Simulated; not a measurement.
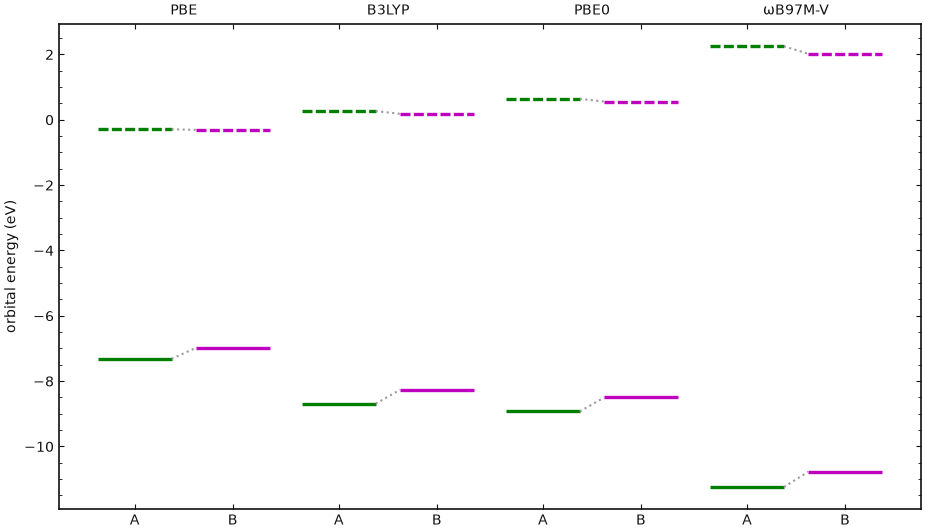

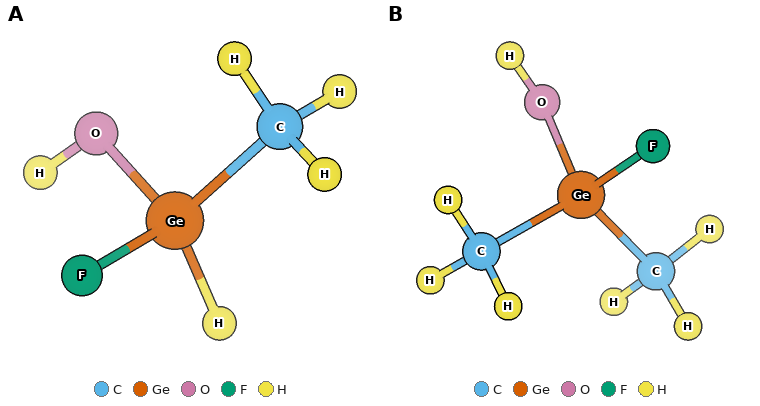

One change: A, CH₅FGeO (SMILES [CH3][Ge@H]([OH])[F]), becomes B, C₂H₇FGeO (SMILES [CH3][Ge]([CH3])([OH])[F]). H on Ge is replaced by CH₃. HOMO (solid) and LUMO (dashed) computed in def2-TZVPP at PBE0-D4/def2-TZVP geometries, both minima by their frequencies, gas phase. Empty levels above zero depend strongly on the basis.

What does the change do to HOMO and LUMO?

Answer. PBE: the HOMO rises by 0.34 eV, the LUMO falls by 0.02 eV, and the separation goes from 7.02 to 6.67 eV. B3LYP: the HOMO rises by 0.43 eV, the LUMO falls by 0.09 eV, and the separation goes from 8.96 to 8.44 eV. PBE0: the HOMO rises by 0.43 eV, the LUMO falls by 0.09 eV, and the separation goes from 9.57 to 9.06 eV. ωB97M-V: the HOMO rises by 0.47 eV, the LUMO falls by 0.24 eV, and the separation goes from 13.49 to 12.79 eV.

Do the functionals agree on the effect?

Answer. They agree on the direction for both levels; the HOMO shift lies between 0.34 and 0.47 eV and the LUMO shift between −0.24 and −0.02 eV, while the separations themselves differ by up to 6.5 eV between functionals.
